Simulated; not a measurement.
# FeAgSe2 (NaFeO2 type): one cell, many starting occupations, part 3 of 4

Task: map the metastable states of FeAgSe2 (NaFeO2 type) by varying the start. Cell and atoms stay fixed. The cell was built by placing the elements on the sites of a structure type; the runs don't test whether it is the stable form.

DFT PBE without U, plane waves, PAW. Earlier steps stand in the parts before.

## Step 4: Random orbitals: single harmonics, first filling

Input file input.yaml:

```yaml
crystal:
  lattice:
    - [1.94928469, 1.12542004, 7.07664725]
    - [-1.94928469, 1.12542004, 7.07664725]
    - [0.0, -2.25084008, 7.07664725]
  atoms:
    - { symbol: Ag, position: [0.5, 0.5, 0.5] }
    - { symbol: Fe, position: [0.0, 0.0, 0.0], spin: 5.0 }
    - { symbol: Se, position: [0.2667, 0.2667, 0.2667] }
    - { symbol: Se, position: [0.7333, 0.7333, 0.7333] }
basis:
  ecutwfc: 420
  ecutrho_ratio: 4
kpoints:
  mp_grid: { grid: [6, 6, 6] }
hamiltonian:
  xc: pbe
  hubbard:
    sites:
      - { site: 1, l: d, u_eff: 0.0, starting_ns: [{ spin: up, occupation_matrix: s1up }, { spin: down, occupation_matrix: s1down }] }
    occupation_matrices:
      s1up:
        matrix:
          - [0.97, 0.0, 0.0, 0.0, 0.0]
          - [0.0, 0.97, 0.0, 0.0, 0.0]
          - [0.0, 0.0, 0.97, 0.0, 0.0]
          - [0.0, 0.0, 0.0, 0.97, 0.0]
          - [0.0, 0.0, 0.0, 0.0, 0.97]
      s1down:
        matrix:
          - [0.02, 0.0, 0.0, 0.0, 0.0]
          - [0.0, 0.02, 0.0, 0.0, 0.0]
          - [0.0, 0.0, 0.02, 0.0, 0.0]
          - [0.0, 0.0, 0.0, 0.02, 0.0]
          - [0.0, 0.0, 0.0, 0.0, 0.02]
    ns_hold: { iters: 5 }
scf:
  occupations: { method: gaussian, width: 0.05 }
  lower_state_search: "off"
  max_iter: 150
output:
  forces: true
  stress: true
  eigenvalues: true
  populations: true
  hubbard: { sites: [{ site: 1, l: d }] }
  write_density: true
  write_potential: true
  elf: true
  volumetric_format: npy
magnetization:
  spin_polarized: true
```

At this filling each channel is wholly full or empty, so no choice of orbitals remains. The typed matrices put 0.97 on the chosen orbitals and 0.02 on the others, and are held for 5 cycles.

The run is started by

```sh
$ dft run input.yaml --threads 2 --pin off --max-ram 3072MiB --backend cpu --events-out ev --progress --plain --runs-dir out
```

Log:

```text
Warning: RAYON_NUM_THREADS=2 ignored (pool sized by the plan → 2); use --threads N
basis.fft_grid_basis auto: the FFT boxes are laid along the combinations [[1, -1, 0], [0, 1, 0], [0, -1, 1]] of the cell's own vectors, 3.899, 7.426 and 3.899 Å long. The dense box has 27×50×27 points. Along the cell's own vectors, as sized, it would have 50×50×50, 3.43 times as many. Of the 12 symmetry operations that the crystal satisfies within crystal.symmetry.tolerance (time reversal apart; of a slab, those that keep its plane) the dense box along the cell's own vectors carries 12, and the one as laid loses 8 of those. basis.fft_grid_basis: typed keeps the cell's own vectors: state it where this run's energies or levels are differenced outside the engine with another run's, or held beside a run that keeps those vectors. Those combinations have planes normal to reciprocal vector 3, as the cell's own vectors have. Each planar average written beside output.write_density, output.write_potential has a row for each plane of the box: 27. The volumetric files lie along those combinations, not along the cell's own vectors: a cube or XSF file states them, and fields.json those of NumPy files.
Ag: projections on atomic orbitals take those of the free atom [Ar 3d10] 4s2 4p6 4d10 5s1, of charge +0.00 (hamiltonian.pseudopotentials.projection_atoms); the dataset's partial waves leave at most 1.2e-5 of an orbital's norm unspanned inside its sphere
Fe: projections on atomic orbitals take those of the free atom [Ne] 3s2 3p6 3d6 4s2, of charge +0.00 (hamiltonian.pseudopotentials.projection_atoms); the dataset's partial waves leave at most 1.1e-6 of an orbital's norm unspanned inside its sphere
Se: projections on atomic orbitals take those of the free atom [Ar] 3d10 4s2 4p4, of charge +0.00 (hamiltonian.pseudopotentials.projection_atoms); the dataset's partial waves leave at most 2.3e-6 of an orbital's norm unspanned inside its sphere
Engine: dft, aarch64-unknown-linux-gnu
Pseudopotentials: kind: paw
Pseudopotential: Ag, paw, valence charge 19, recommended cutoff 420 eV (normal), Ag.paw
Pseudopotential: Fe, paw, valence charge 16, recommended cutoff 420 eV (normal), Fe.paw
Pseudopotential: Se, paw, valence charge 16, recommended cutoff 420 eV (normal), Se.paw
Functional definition: PBE
  parameter kappa = 0.804
  parameter beta = 0.06672455060314922
  exchange = pbe_x(kappa = kappa, mu = beta*pi^2/3)
  correlation = pbe_c(beta = beta)
Crystal: 4 atoms, lattice volume = 93.147 Å³
Basis set: ecut = 420 eV, 1841 PW (Γ), FFT grids on a1−a2, a2, −a2+a3, exchange–correlation on 54×100×54 points (8 copies of the dense FFT grid, shifted against one another)
Bands: 44, of which v1, the nominal top of the filled ones, is band 34 counted from 1 (33 counted from 0)
Symmetry: 12 space group operations
Space group: R-3m (ITA 166), of the structure as read, at distance tolerance 4.5e-5 Å
Magnetic group: BNS 166.97 (UNI 1327), of the structure as read, at distance tolerance 4.5e-5 Å
k-points: 32 of 216
Non-local potential: Ag, projectors of the file, l = 0: 3, l = 1: 2, l = 2: 2, l = 3: 1
Non-local potential: Fe, projectors of the file, l = 0: 3, l = 1: 2, l = 2: 3, l = 3: 1
Non-local potential: Se, projectors of the file, l = 0: 2, l = 1: 2, l = 2: 3, l = 3: 1
PAW form: soft (Blöchl's): semilocal exchange-correlation on the pseudo side does not see the compensation charge
PAW one-centre angular grid: Ag, 590 points (default); XC on 64 Gauss nodes
PAW one-centre angular grid: Fe, 590 points (default); XC on 64 Gauss nodes
PAW one-centre angular grid: Se, 590 points (default); XC on 64 Gauss nodes
Initial density: superposition of atomic densities (chi_scale 0.1, normalization cell, long waves kept (reshape's long-wave potential 0.20 eV rms))
Starting moments: Σ|m| = 5 μB on 1 of 4 sites
Initial wavefunctions: pseudopotential atomic-orbital guess
Functional: x = pbe(κ = 0.804, μ = 0.2195149727645171), c = pbe(β = 0.06672455060314922)
SCF iter   1: F=—  HF=-23004.586843 eV  |F-HF|=—  |Δ(HF+E_count)|=         —  Δρ=4.14e-2 (↑3.02e-2 ↓4.14e-2)  dr2=6.59e0  dr2_m=8.00e-2  M=5.000 μB ∫|m|=5.087 μB  β_m=1.00  ethr=3.10e-3  ⟨swp⟩=6.8  Hψ=10649  notcnv=0  defer=8
preconditioner: auto → Resta (q_TF=auto, 2.583 Å⁻¹)  ε∞=4.5  [insulator: Δε(μ)=0.371 eV  Ē_g=11.420 eV  σ=0.050 eV  W_gap=1.00  n_scr=28 (ndim 8)  ℏωp=21.4 eV  f_vac=0.027  D(μ)=0.00/eV (n_scr^D=0)  ε∞_Penn≈4.5]
spin=Collinear: Resta preconditioning applied to the charge; magnetization (m = ρ↑ − ρ↓) channel mixes plain (no charge-response kernel on spin).
SCF iter   2: F=—  HF=-23003.539924 eV  |F-HF|=—  |Δ(HF+E_count)|=    1.05e0  Δρ=2.15e-2 (↑1.83e-2 ↓2.15e-2)  dr2=2.41e0  dr2_m=5.25e-3  M=5.000 μB ∫|m|=5.075 μB  β_m=1.00  ethr=3.10e-3  ⟨swp⟩=3.0  Hψ=5644  notcnv=0  defer=214
SCF iter   3: F=—  HF=-23002.917202 eV  |F-HF|=—  |Δ(HF+E_count)|=   6.23e-1  Δρ=9.58e-3 (↑9.58e-3 ↓7.72e-3)  dr2=1.78e-1  dr2_m=3.83e-3  M=5.000 μB ∫|m|=5.018 μB  β_m=0.30  ethr=3.10e-3  ⟨swp⟩=3.3  Hψ=4718  notcnv=0  defer=220
SCF iter   4: F=—  HF=-23002.903212 eV  |F-HF|=—  |Δ(HF+E_count)|=   1.40e-2  Δρ=3.79e-3 (↑3.78e-3 ↓3.79e-3)  dr2=3.53e-2  dr2_m=1.01e-3  M=5.000 μB ∫|m|=5.018 μB  β_m=0.30  ethr=2.66e-4  ⟨swp⟩=2.5  Hψ=5847  notcnv=0  defer=237
SCF iter   5: F=—  HF=-23002.930379 eV  |F-HF|=—  |Δ(HF+E_count)|=   2.72e-2  Δρ=2.10e-3 (↑1.29e-3 ↓2.10e-3)  dr2=5.91e-3  dr2_m=7.87e-4  M=5.000 μB ∫|m|=5.014 μB  β_m=0.30  ethr=5.27e-5  ⟨swp⟩=2.5  Hψ=5171  notcnv=0  defer=237
Mixer restart at iter 5: flushing history
spin-set hold released at iteration 5 (site moments contracting): the magnetisation degrees of freedom join the quasi-Newton model from the next iteration; the mixer history was flushed
SCF iter   6: F=—  HF=-23002.945791 eV  |F-HF|=—  |Δ(HF+E_count)|=   1.54e-2  Δρ=1.63e-3 (↑9.97e-4 ↓1.63e-3)  dr2=3.64e-3  dr2_m=4.55e-4  M=5.000 μB ∫|m|=5.013 μB  β_m=0.30  ethr=8.83e-6  ⟨swp⟩=2.0  Hψ=2677  notcnv=0  defer=237
Mixer restart at iter 6: flushing history
SCF iter   7: F=—  HF=-23025.432454 eV  |F-HF|=—  |Δ(HF+E_count)|=         —  Δρ=3.82e-1 (↑4.21e-2 ↓3.82e-1)  dr2=1.81e2  dr2_m=3.09e1  M=0.199 μB ∫|m|=0.507 μB  β_m=0.30  ethr=5.43e-6  ⟨swp⟩=4.2  Hψ=6455  notcnv=0  defer=237
SCF iter   8: F=—  HF=-23020.190250 eV  |F-HF|=—  |Δ(HF+E_count)|=    5.24e0  Δρ=2.13e-1 (↑2.13e-1 ↓1.19e-1)  dr2=1.05e2  dr2_m=2.09e0  M=3.022 μB ∫|m|=3.467 μB  β_m=0.25  ethr=5.43e-6  ⟨swp⟩=6.7  Hψ=12060  notcnv=0  defer=206
[... 6 lines left out ...]
SCF iter  15: F=—  HF=-23008.923160 eV  |F-HF|=—  |Δ(HF+E_count)|=   3.38e-3  Δρ=2.12e-3 (↑7.76e-4 ↓2.12e-3)  dr2=1.71e-3  dr2_m=1.64e-3  M=3.434 μB ∫|m|=3.531 μB  β_m=0.85  ethr=5.43e-6  ⟨swp⟩=2.0  Hψ=4413  notcnv=0  defer=290
SCF iter  16: F=—  HF=-23008.923467 eV  |F-HF|=—  |Δ(HF+E_count)|=   3.07e-4  Δρ=5.22e-4 (↑5.22e-4 ↓1.34e-4)  dr2=2.50e-4  dr2_m=6.78e-5  M=3.460 μB ∫|m|=3.550 μB  β_m=0.84  ethr=2.55e-6  ⟨swp⟩=2.0  Hψ=4241  notcnv=0  defer=290
SCF iter  17: F=—  HF=-23008.923458 eV  |F-HF|=—  |Δ(HF+E_count)|=   9.07e-6  Δρ=7.48e-4 (↑1.74e-4 ↓7.48e-4)  dr2=3.43e-4  dr2_m=1.58e-4  M=3.448 μB ∫|m|=3.539 μB  β_m=0.92  ethr=3.72e-7  ⟨swp⟩=2.0  Hψ=3001  notcnv=0  defer=290
SCF iter  18: F=—  HF=-23008.923494 eV  |F-HF|=—  |Δ(HF+E_count)|=   3.63e-5  Δρ=3.14e-4 (↑1.15e-4 ↓3.14e-4)  dr2=5.85e-5  dr2_m=1.94e-5  M=3.449 μB ∫|m|=3.541 μB  β_m=0.78  ethr=3.72e-7  ⟨swp⟩=2.7  Hψ=4346  notcnv=0  defer=290
SCF iter  19: F=—  HF=-23008.923501 eV  |F-HF|=—  |Δ(HF+E_count)|=   7.30e-6  Δρ=2.11e-4 (↑4.15e-5 ↓2.11e-4)  dr2=1.57e-5  dr2_m=1.03e-5  M=3.449 μB ∫|m|=3.541 μB  β_m=0.80  ethr=8.73e-8  ⟨swp⟩=2.1  Hψ=4379  notcnv=0  defer=287
SCF iter  20: F=—  HF=-23008.923511 eV  |F-HF|=—  |Δ(HF+E_count)|=   9.50e-6  Δρ=5.17e-5 (↑1.40e-5 ↓5.17e-5)  dr2=1.88e-6  dr2_m=6.45e-7  M=3.447 μB ∫|m|=3.540 μB  β_m=0.90  ethr=2.34e-8  ⟨swp⟩=2.0  Hψ=4484  notcnv=0  defer=287
SCF iter  21: F=—  HF=-23008.923512 eV  |F-HF|=—  |Δ(HF+E_count)|=   6.35e-7  Δρ=1.63e-5 (↑3.79e-6 ↓1.63e-5)  dr2=3.64e-7  dr2_m=3.85e-8  M=3.446 μB ∫|m|=3.539 μB  β_m=0.82  ethr=2.80e-9  ⟨swp⟩=2.0  Hψ=4294  notcnv=0  defer=287
iter 22 met the thresholds in force, and the SCF goes on: an eigenvalue changes by 0.97 meV, over its tolerance of 0.50 meV (output.eigenvalues, Limitations)
SCF iter  22: F=-23008.923512 eV  HF=-23008.923512 eV  |F-HF|=2.00e-8  |Δ(HF+E_count)|=   1.55e-8  Δρ=3.45e-6 (↑1.14e-6 ↓3.45e-6)  dr2=2.11e-8  dr2_m=1.72e-9  M=3.447 μB ∫|m|=3.539 μB  β_m=0.74  ethr=1.49e-10  ⟨swp⟩=13.4  Hψ=20648  notcnv=0
SCF iter  23: F=-23008.923512 eV  HF=-23008.923512 eV  |F-HF|=4.58e-10  |Δ(HF+E_count)|=  8.51e-10  Δρ=6.36e-7 (↑2.58e-7 ↓6.36e-7)  dr2=6.82e-10  dr2_m=7.37e-11  M=3.447 μB ∫|m|=3.539 μB  ethr=3.15e-11  ⟨swp⟩=5.1  Hψ=13561  notcnv=0
SCF 1 converged in 23 iterations: F = -23008.923512 eV  dr2 = 6.82e-10
SCF converged after 23 iterations
an eigenvalue changed by more than its tolerance at an iteration that met the thresholds in force, so the SCF went on 1 time: the last check found none over its tolerance
Magnetization: 3.4467 μB (35.2233 up, 31.7767 down)
Absolute magnetization: 3.5380 μB (∫|ρ↑−ρ↓|, with the PAW one-centre terms)
Spin contamination: 0.1565 ħ² per cell (⟨S²⟩ above its minimum at these occupations)
Per-site moments (μB) at R_I (Å): [(0.02783946740498056, 1.276511930328941), (3.1804760372158665, 1.0966167897783825), (0.019519967435814436, 1.0966167897783827), (0.01951996743581452, 1.0966167897783825)]
Free energy (F): -23008.923512 eV
Harris-Foulkes:  -23008.923512 eV  (|F-HF|=4.58e-10)
Internal energy: -23008.916949 eV  (E = F + TS)
E sigma→0 (E₀):  -23008.920230 eV
Entropy (-TS):   -0.006562 eV (-1.641 meV/atom)
Fermi energy:    9.070184 eV
--- Per-component energies (eV) ---
  E_band       = -1479.182391
  E_kinetic    = 1099.381817
  E_local      = -10469.742350  (includes V_loc(G=0)·N_el)
  E_nonlocal   = -880.106277
  E_hartree    = 4813.613670
  E_xc         = -503.023142
  E_vxc        = -572.011915  (∫ρ·V_xc dr)
  E_paw        = -9098.193374  (= ΣΔE_a)
  E_vpaw       = -283.932200  (= ΣTr[D̂ρ^β])
  E_aug_tail   = -0.000023  (compensation charges beyond the density's cutoff)
  E_ewald      = -7970.847271
  E_smearing   = -0.006562  (= −TS)
  E_closure    = -0.000000  (closes the sum)
  Σ components = -23008.923512   (vs F -23008.923512, Δ=0.00e0)
--- Specified on-site occupations, and those of the state reported ---
  electrons in the specified blocks: 4.9500 specified, 6.4506 found
  site 1 (l=d) ↓: largest change of an orbital's occupation 0.4606; electrons 0.1000 specified, 1.6213 found; spectral distance 0.7504
  site 1 (l=d) ↑: largest change of an orbital's occupation 0.0468; electrons 4.8500 specified, 4.8294 found; spectral distance 0.0784
--- Forces (eV/Å), atoms counted from 1 ---
  atom   1  Ag     0.00000000     0.00000000     0.00000000
  atom   2  Fe     0.00000000     0.00000000    -0.00000000
  atom   3  Se    -0.00000000     0.00000000    -0.07143492
  atom   4  Se     0.00000000    -0.00000000     0.07143492
  max |Σ_I F_I| component: 2.78e-17 eV/Å
--- Stress (GPa, compression-positive) ---
       -8.424906      -0.000000       0.000000
       -0.000000      -8.424906       0.000000
        0.000000       0.000000      -7.156364
  P = ⅓ Tr σ = -8.0021 GPa (-80.021 kbar)
--- Band table (eV; the first three rows and the last of 64) ---
  k-point 0 ↑: bands = ["-81.8651", "-80.3682", "-46.4097", "-46.4097", "-46.3886", "-45.3827", "-45.3762", "-45.3762", "-38.4632", "-38.4632", "-38.4627", "-38.4627", "-38.4624", "-38.4623", "-38.4578", "-38.4578", "-38.4575", "-38.4575", "-4.3986", "-3.3847", "3.6915", "4.9434", "4.9434", "5.4925", "5.6314", "5.6314", "5.7504", "5.7504", "6.1213", "6.1213", "6.2033", "7.9339", "8.4717", "8.4717", "9.6173", "9.6173", "9.7816", "13.0054", "15.1691", "15.4468", "15.4468", "18.1464", "18.4555", "18.4555"]
  k-point 1 ↑: bands = ["-81.8651", "-80.3682", "-46.4101", "-46.4098", "-46.3886", "-45.3826", "-45.3767", "-45.3763", "-38.4632", "-38.4632", "-38.4628", "-38.4627", "-38.4623", "-38.4622", "-38.4577", "-38.4577", "-38.4575", "-38.4574", "-4.2079", "-3.3264", "3.9897", "4.8793", "5.0174", "5.3910", "5.5512", "5.6035", "5.6771", "5.7142", "6.0396", "6.0727", "6.1958", "7.2127", "8.1566", "8.2782", "8.4869", "9.4137", "11.1223", "13.6618", "14.6315", "16.2065", "16.4302", "16.5540", "17.2727", "18.0566"]
  k-point 2 ↑: bands = ["-81.8650", "-80.3682", "-46.4108", "-46.4100", "-46.3886", "-45.3825", "-45.3778", "-45.3766", "-38.4632", "-38.4632", "-38.4629", "-38.4627", "-38.4622", "-38.4621", "-38.4577", "-38.4576", "-38.4575", "-38.4573", "-3.7517", "-3.2273", "4.3027", "4.5688", "4.9606", "5.1751", "5.3861", "5.5055", "5.6172", "5.8798", "5.9597", "6.0683", "6.3272", "6.5547", "7.0256", "7.7707", "8.5669", "9.1864", "11.8196", "12.8827", "14.2018", "15.2197", "16.6147", "17.2815", "17.4389", "17.7367"]
  k-point 31 ↓: bands = ["-81.8818", "-76.7876", "-45.4000", "-45.3907", "-45.3907", "-42.9071", "-42.9071", "-42.8791", "-38.4570", "-38.4570", "-38.4569", "-38.4568", "-38.4564", "-38.4564", "-38.4511", "-38.4511", "-38.4509", "-38.4509", "-4.2595", "-3.4765", "5.0576", "5.2628", "5.4979", "5.4979", "5.7557", "5.7557", "6.2041", "6.7188", "6.7188", "8.7629", "8.7629", "8.7747", "8.7747", "9.5565", "10.8344", "10.8344", "12.2883", "13.1020", "14.0624", "16.4892", "16.4892", "17.8858", "17.8858", "18.3258"]
Occupation matrices written to <dir>
--- Löwdin populations: 4 sites ---
  site symbol       q [e]    m [muB]
     0     Ag     18.4990     0.0537
     1     Fe     15.1126     3.2186
     2     Se     16.5763     0.0742
     3     Se     16.5763     0.0742
  spilling = 0.003518 (of n_electrons = 67.000000)
--- Occupation matrices: 1 shell (run DFT+U table (all-electron-ortho-atomic); ε = 2.00e-2, provisional) ---
  Fe1 d_3D: site group D3d (-3m)
  Fe1 d_3D up     Tr n = 4.8294  λ = 0.923 0.923 0.994 0.994 0.995  [2× xz 0.33 (Eg 1.00) Eg(1.00) | 3× z2 0.33 (T2g 1.00) Eg(0.67)]
  Fe1 d_3D dn     Tr n = 1.6213  λ = 0.108 0.276 0.276 0.481 0.481  [z2 1.00 (T2g 1.00) A1g(1.00) | 2× x2-y2 0.47 (Eg 0.58) Eg(1.00) | 2× xz 0.47 (T2g 0.58) Eg(1.00)]
  specified occupation → Fe1 d_3D up: matrix, ‖Δ‖_F = 0.0784, Tr Δ = +0.0206, displaced = 0.0832, d_λ = 0.0784; orbital distance = 0.0000
  specified occupation → Fe1 d_3D dn: matrix, ‖Δ‖_F = 0.7504, Tr Δ = -1.5213, displaced = 0.7606, d_λ = 0.7504; orbital distance = 0.0000
  Tr n, λ and their labels are of the run-group-symmetrised matrices; stabiliser: 12 of 24 elements of G0×{1,Θ} (closed), max defect 1.9e-15 at τ = 4.2e-3
```

Run time: 43 s. Hardware: 2 threads of Arm Neoverse N1, shared host; peak memory 0.6 GiB.

Result: no gap, pressure -8.0 GPa, moments in spheres Fe 3.18 μB, largest force component 0.07 eV/Å, 12 symmetry operations imposed.

How the shells are filled (orbitals counted by the eigenvalues of the occupation matrices):

| shell | channel | electrons | over 0.8 | 0.2 to 0.8 | under 0.2 |
| --- | --- | --- | --- | --- | --- |
| Fe 3d (atom 2) | up | 4.83 | 5 | 0 | 0 |
| Fe 3d (atom 2) | down | 1.62 | 0 | 4 | 1 |

Axes a, b and c in the maps are those of this run's conventional cell (a, b, c = 3.899, 3.899, 21.230 Å).

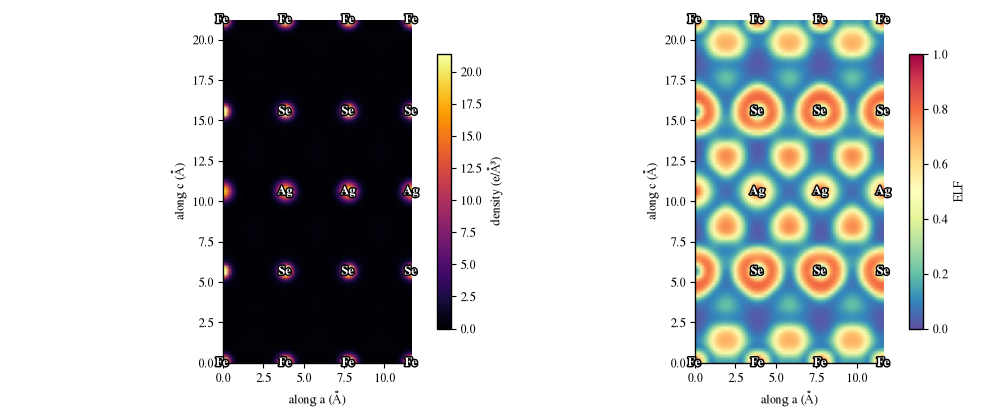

Density (left) and ELF (right) in a lattice plane of the grid's cell (edges 3.90 and 21.23 Å, at 0.000 of the third edge), which holds Ag and Fe and Se. Only atoms in the plane are labelled; the density scale stops at 21.36 e/Å³. Both are smooth fields of the valence electrons: close to the nuclei they are not physical.

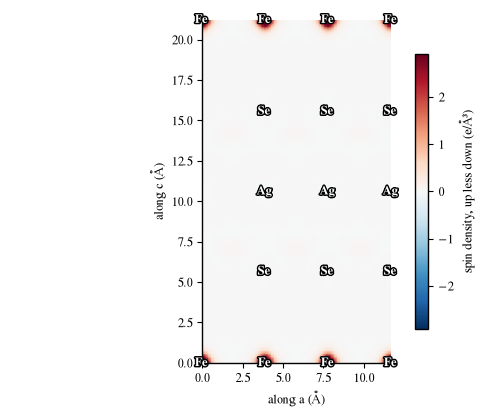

Spin density in a lattice plane of the grid's cell (edges 3.90 and 21.23 Å, at 0.000 of the third edge), which holds Ag and Fe and Se.

Outside the cores ELF peaks at 0.81 on the Se–Fe line, 0.9 Å from Se; 0.81 in the shell around Se, 0.8 Å from Se.

(Continued in part 4 of 4.)
